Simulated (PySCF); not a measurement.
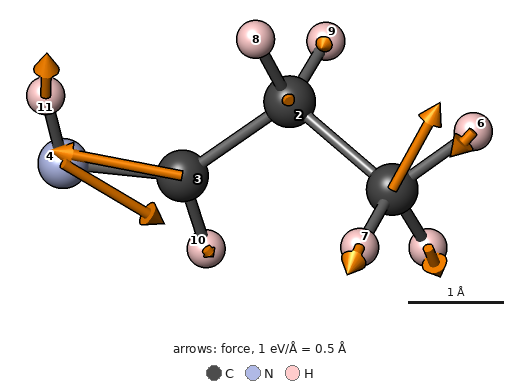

Starting geometry of C3H7N with the computed forces as orange arrows. The picture is a ball-and-stick view, seen at a tilt.

The start comes from GFN2-xTB. Its atoms were then displaced at random by about 0.01 Å.

Level of theory: PBE0-D3(BJ)/def2-SVP geometry optimisation, gas phase (PySCF). 

Question: What follows when this structure is relaxed?

Answer: It isn't relaxed: the largest force vector, on a C atom, is 2.89 eV/Å. The final displacements have little in common with the starting forces (cosine between the two patterns 0.20). Over 6 geometry steps the energy falls by 0.128 eV. An H atom moves most after the best rigid fit: 0.16 Å. Largest moves by element: H 0.16 Å, C 0.07 Å, N 0.06 Å. Near-neighbour distances that change, for instance: C–N 1.300 → 1.267 Å, H–N 1.001 → 1.028 Å, C–H 1.074 → 1.101 Å, C–H 1.126 → 1.100 Å. Bond angles that change, for instance: C–C–C 109.9° → 112.6°, C–C–H 108.8° → 111.1°, H–C–H 109.8° → 107.6°. The run took 12 s on 1 thread of Arm Neoverse V2, with other jobs on the host.
